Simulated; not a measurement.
# BClH2O···NH3: what the fields show

Input file:

```
crystal:
  periodic: [false, false, false]
  atoms:
    - { symbol: B, position_ang: [0.0, 0.0, 0.0] }
    - { symbol: "N", position_ang: [0.0, 0.0, 1.9] }
    - { symbol: H, position_ang: [-0.877, -0.2713, 2.43] }
    - { symbol: H, position_ang: [0.877, 0.2713, 2.43] }
    - { symbol: O, position_ang: [1.2211, 0.0, -0.705] }
    - { symbol: H, position_ang: [1.5209, -0.9519, -0.8599] }
    - { symbol: Cl, position_ang: [-1.6108, 0.0, -0.93] }
    - { symbol: H, position_ang: [-0.4335, 1.3459, 0.4698] }
    - { symbol: H, position_ang: [-0.3569, 1.1079, 1.3606] }
basis:
  gaussian: { orbitals: "6-31G*" }
hamiltonian:
  xc: hf
relax:
  f_tol: 0.15
  max_steps: 25
  restrain:
    - { distance: [0, 7], at: 1.19, k: 30.0 }
    - { distance: [8, 1], at: 1.06, k: 30.0 }
    - { distance: [0, 1], at: 2.75, k: 30.0 }
    - { distance: [8, 7], at: 1.86, k: 30.0 }
output:
  orbitals: {}
```

Command:

```sh
dft run input.yaml --threads 1 --pin off --max-ram 2048MiB --backend cpu --events-out ev --progress --plain --runs-dir out
```

The fields are those of the run's last geometry, not of the input's.

Not at a stationary point (largest force 1.4 eV/Å).

Computed with RHF/6-31G* in the program.

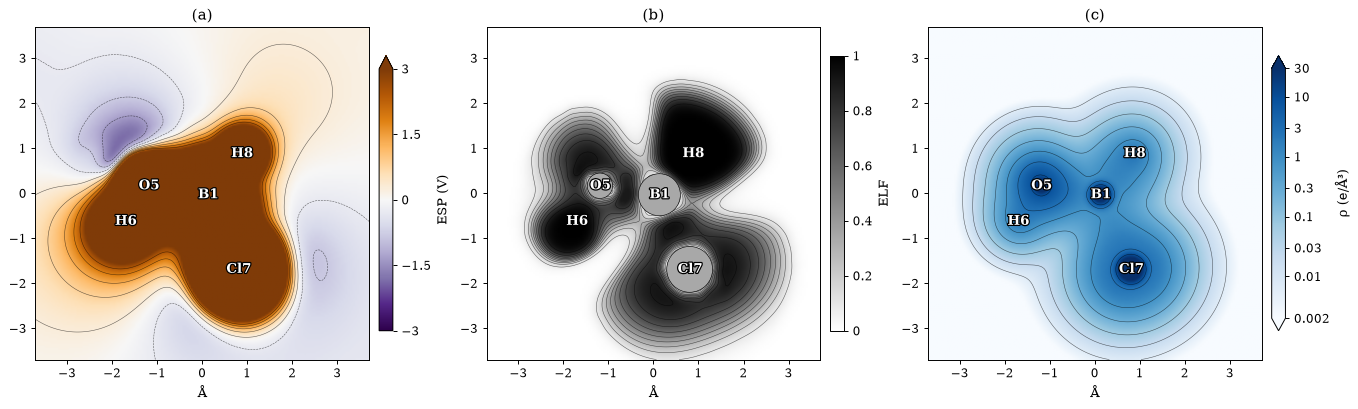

Figure 1. (a) electrostatic potential; (b) electron localisation function; (c) total electron density on the plane of atoms O5, B1 and Cl7. Grey discs cover the atomic cores in the ELF map.

Question: What do the fields say about this system?

Answer:
- The plane passes through B, O, H and Cl nuclei.
- B–O (1.33 Å): ρ is about 2.3 e/Å³ halfway; the ELF peaks at about 0.90 between the atoms; a polar covalent bond.
- B–Cl (1.79 Å): the density is about 1.3 e/Å³ at the midpoint; the ELF peaks at about 0.95 between the atoms (a polar covalent bond).
- O–H (0.95 Å): the density is about 3.8 e/Å³ at the midpoint; the ELF climbs to about 1 towards the hydrogen, as it does in any bond to H: an ordinary covalent bond to hydrogen.
- B–H (1.18 Å): the density is about 1.3 e/Å³ at the midpoint; the ELF climbs to about 1 towards the hydrogen (an ordinary covalent bond to hydrogen).
- The ELF also peaks beside Cl7 and O5, away from the bonds: lone-pair regions.
- Outside the dense part of the complex the potential is most negative (−1.8 V) near O5.

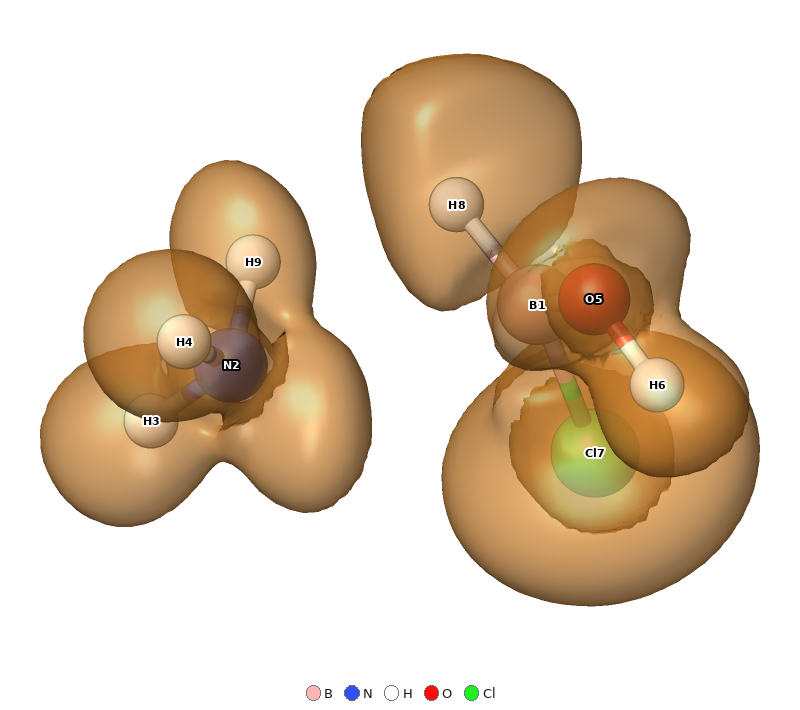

Figure 2. Isosurface of the electron localisation function at 0.75 (orange), seen from one side. Core shells and regions of very low density are left out.

Question: What do the ELF domains correspond to?

Answer: At this value the surface marks out one region around a hydrogen nucleus, one region on Cl in which the atom's valence shell and bonds are merged, one joined region spread over several atoms (H, N), in which their bonds and any lone pairs are merged and one joined region spread over several atoms (H, O), in which their bonds and any lone pairs are merged.


B1···N2 (2.75 Å): the ELF is about 0.10 at the midpoint.

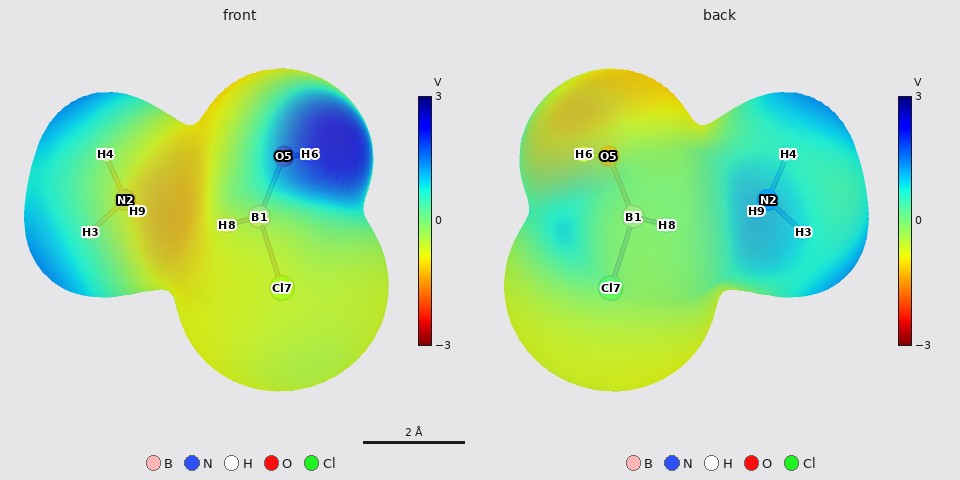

Figure 3. The molecular electrostatic potential painted on the density surface at 0.001 e/bohr³, seen from the front and from behind; red is negative and blue positive.

Question: Where is the surface potential most negative and most positive?

Answer: The most negative region (about −1.4 V) lies over N2, the most positive (about +2.3 V) over H6. N2 is a likely acceptor of a hydrogen bond.

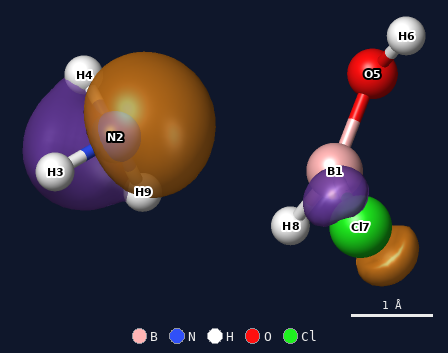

Figure 4. The HOMO at ±0.2 Å⁻³ᐟ² (orange and purple are the two phases), seen at a tilt.

Question: Describe this orbital and give its energy.

Answer: Its weight (Hirshfeld) is mainly on N2 (about 70 %) and Cl7 (about 10 %); largely a lone pair of N2. Its energy is −11.68 eV.

Timing: the run behind this (9 atoms in its input) took 17 s of wall time on one thread of Intel Xeon at 2.6 GHz (Ice Lake), with a peak memory of 0.17 GiB. The host was shared, and the program was a development build.
